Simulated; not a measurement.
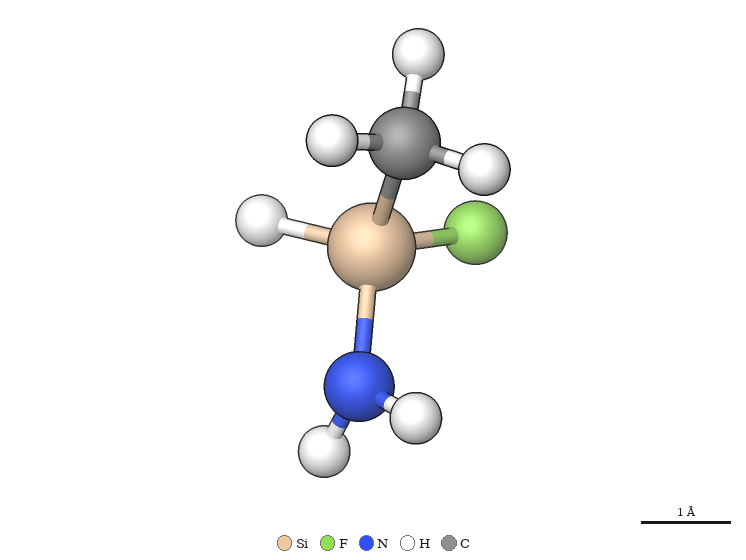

Rendered structure (ball-and-stick style). Every bond is drawn as one stick, whatever its order.

Computed geometry: PBE0-D4/def2-TZVP optimisation.

Describe the molecule.

The molecule is CH₆FNSi. This geometry has C1 symmetry. Coordination, clear cases only: 1 Si tetrahedral; 1 C tetrahedral.

The parts below concern this one geometry. Atoms keep their numbers from picture to picture.

### Vibrations

Harmonic vibrations computed with RKS PBE0-D4/def2-TZVP at a stationary point of the same level.

> List the wavenumbers.

24 modes: 141, 199, 260, 288, 321, 392, 640, 693, 772, 823, 847, 891, 917, 950, 1283, 1446, 1450, 1585, 2238, 3053, 3134, 3146, 3611, 3704 cm⁻¹.

### Dipole moment

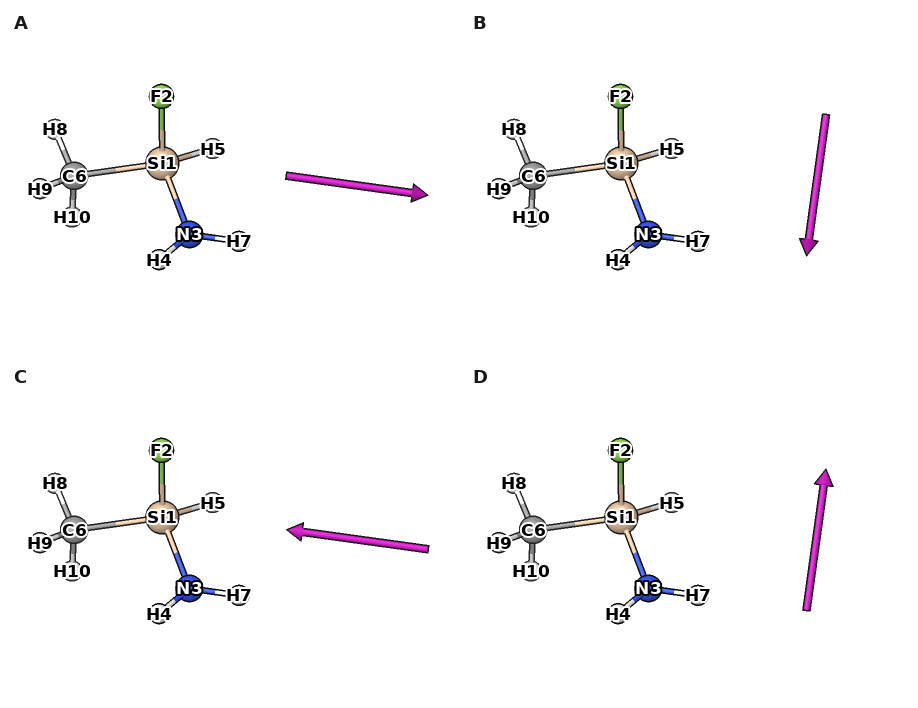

The same molecule four times, each with an arrow. Level of theory: RKS PBE0-D4/def2-TZVP.

> Which arrow points along the dipole moment, from the negative to the positive end?

B. The dipole moment is 1.84 D; it points from the side of F2 to the side of H4 (the outermost atoms at the two ends).

### Electronic properties

Level of theory: RKS PBE-D4/STO-3G.

> Give the dispersion correction at this level.

−16.4 kJ/mol.

Wall times with 10 atoms in the input: PBE-D4/STO-3G, 0.35 s; PBE0-D4/def2-TZVP, 48 s; PBE0-D4/def2-TZVP vibrational analysis, 74 s. They ran on 4 threads of Arm Neoverse V1. Launch command: `dft run in.yaml --threads 4 --pin off --events-out ev --progress --plain --max-ram 9574MiB`. The times give a sense of scale, and aren't a controlled comparison. The hosts were shared, and the program was a development build.
